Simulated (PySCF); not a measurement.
**Geometry relaxation of SiIBr₂Cl**

The run: geometry relaxation of SiIBr₂Cl, SMILES Cl[Si](Br)(Br)I. Method and program: PBE0-D3(BJ)/def2-SVP geometry optimisation, gas phase (PySCF 2.14.0).

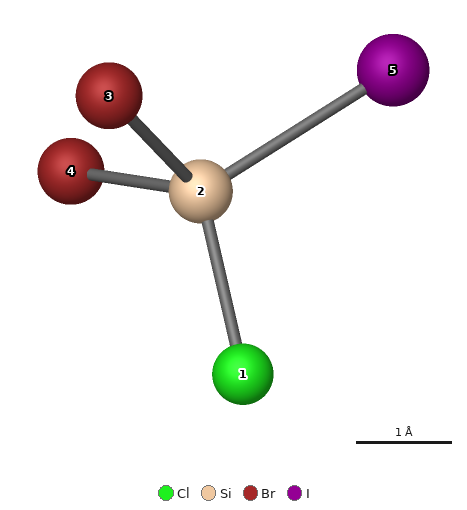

Figure 1. The input geometry (ball-and-stick view, seen at a tilt; atoms are numbered from 1 in the order of the input). Bond lengths as drawn: Br–Si 2.18 to 2.21 Å, Cl–Si 2.01 Å and I–Si 2.46 Å.

Input
```
{"job": {"xc": "PBE0", "basis": "def2-SVP", "d3": "d3bj", "grid": 1, "maxiter": 30, "shake": 0.01, "kind": "geom"}, "charge": 0, "multiplicity": 1}
Cl    -0.353340    -0.557660     2.010190
Si    -0.059320    -0.018130     0.093180
Br    -0.404960     2.141150    -0.238250
Br    -1.387460    -1.072730    -1.276720
I      2.238640    -0.526610    -0.626290
```

The first line tells a small driver script what to run in PySCF; the rest is the geometry in Å.

Machine: 1 CPU thread, shared host.

Run as:
```bash
OMP_NUM_THREADS=1 python <driver script> task.json out
```

The program's output
```
step   0  E = -6194.18703433  max force = 0.017730
step   1  E = -6194.18712020  max force = 0.012549
step   2  E = -6194.18892557  max force = 0.007303
step   3  E = -6194.18916805  max force = 0.000898
step   4  E = -6194.18917577  max force = 0.000356
step   5  E = -6194.18917896  max force = 0.000367
optimisation converged
```

Trajectory as extended XYZ (Å, eV, eV/Å), 6 frames, from step=0 to step=5
```
5
Properties=species:S:1:pos:R:3:forces:R:3 step=0 energy=-168552.41447
Cl   -0.3533   -0.5577    2.0102   -0.1342  -0.0978   0.5176
Si   -0.0593   -0.0181    0.0932    0.7593   0.4324  -0.9117
Br   -0.4050    2.1412   -0.2382   -0.0047  -0.0446   0.2409
Br   -1.3875   -1.0727   -1.2767   -0.3795  -0.3519  -0.0915
I     2.2386   -0.5266   -0.6263   -0.2410   0.0619   0.2446
5
Properties=species:S:1:pos:R:3:forces:R:3 step=1 energy=-168552.41681
Cl    0.2453   -1.0170    1.7956    0.2629   0.0188  -0.3837
Si    0.0172   -0.0572   -0.0224   -0.4910   0.0839   0.6453
Br   -1.2395    1.7051    0.4786    0.0905  -0.0610  -0.2465
Br   -1.1304   -1.4176   -1.3328    0.2140   0.1588  -0.0196
I     2.1071    0.7305   -0.9594   -0.0764  -0.2005   0.0045
5
Properties=species:S:1:pos:R:3:forces:R:3 step=2 energy=-168552.46593
Cl    0.3017   -1.0427    1.7845    0.0528   0.1023  -0.2067
Si   -0.0112   -0.0406    0.0138   -0.2718   0.0096   0.3755
Br   -1.2564    1.7367    0.4471    0.0794  -0.1004  -0.0552
Br   -1.1096   -1.3881   -1.3345   -0.0041   0.0109  -0.0516
I     2.0751    0.6784   -0.9513    0.1438  -0.0224  -0.0620
5
Properties=species:S:1:pos:R:3:forces:R:3 step=3 energy=-168552.47253
Cl    0.3225   -1.0419    1.7785   -0.0096   0.0433  -0.0462
Si   -0.0276   -0.0355    0.0284    0.0392  -0.0024   0.0458
Br   -1.2677    1.7373    0.4403    0.0190  -0.0090   0.0130
Br   -1.1080   -1.3785   -1.3400   -0.0301  -0.0030  -0.0191
I     2.0806    0.6624   -0.9476   -0.0184  -0.0289   0.0064
5
Properties=species:S:1:pos:R:3:forces:R:3 step=4 energy=-168552.47274
Cl    0.3238   -1.0377    1.7777   -0.0067   0.0102  -0.0111
Si   -0.0274   -0.0357    0.0279    0.0128  -0.0119   0.0132
Br   -1.2673    1.7352    0.4420    0.0047   0.0113   0.0107
Br   -1.1090   -1.3784   -1.3425   -0.0183   0.0085  -0.0012
I     2.0797    0.6603   -0.9455    0.0074  -0.0181  -0.0116
5
Properties=species:S:1:pos:R:3:forces:R:3 step=5 energy=-168552.47283
Cl    0.3233   -1.0363    1.7778   -0.0014  -0.0001  -0.0014
Si   -0.0267   -0.0359    0.0277    0.0027  -0.0034   0.0014
Br   -1.2681    1.7342    0.4431    0.0101   0.0108   0.0063
Br   -1.1095   -1.3780   -1.3430   -0.0129   0.0115   0.0030
I     2.0808    0.6598   -0.9459    0.0015  -0.0189  -0.0093
```

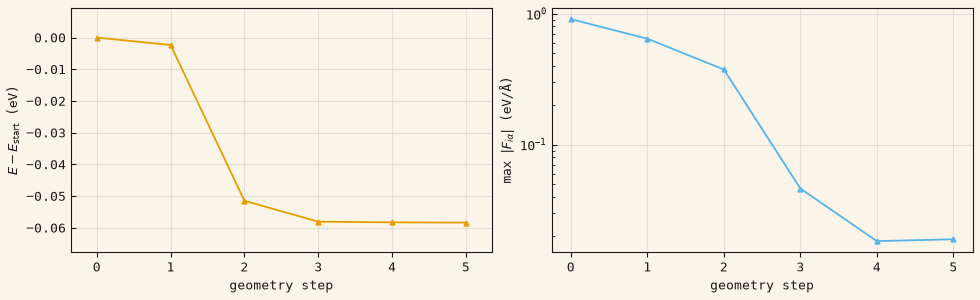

Figure 2. Progress of the relaxation, step by step (steps are counted from 0).

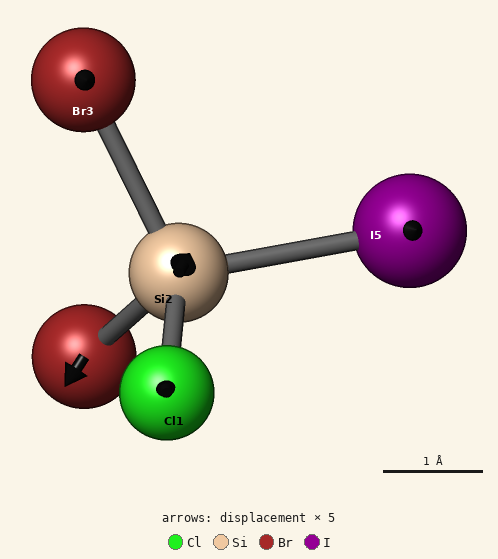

Figure 3. The starting structure with the displacements as black arrows, magnified 5 times (ball-and-stick view, seen at a tilt). The two geometries are laid on each other by the best rigid fit. Over 5 geometry steps the energy falls by 0.058 eV. The largest force component goes from 0.91 to 0.019 eV/Å. The largest moves after the best rigid fit, 0.074 Å, are those of Si2 and Br4. Largest moves by element: Br 0.074 Å, Si 0.074 Å, I 0.044 Å, Cl 0.039 Å. Distances before and after: Si2–I5 2.461 → 2.424 Å, Cl1–Si2 2.013 → 2.046 Å, Si2–Br4 2.180 → 2.203 Å, Si2–Br3 2.212 → 2.202 Å. Among the angles that change: Br4–Si2–I5 106.6° → 110.6°, Cl1–Si2–Br3 112.4° → 109.2°, Br3–Si2–Br4 106.4° → 109.3°. (Atoms are counted from 1 in the order of the input.)

Summary

- outcome: converged
- total energy: −6194.189179 hartree
- dipole moment: 0.40 D
- point group: Cs
- wall time: 62 s
- peak memory: 0.6 GiB

Hardware: one thread of Intel Xeon Platinum 8488C. The machine was shared with other jobs.
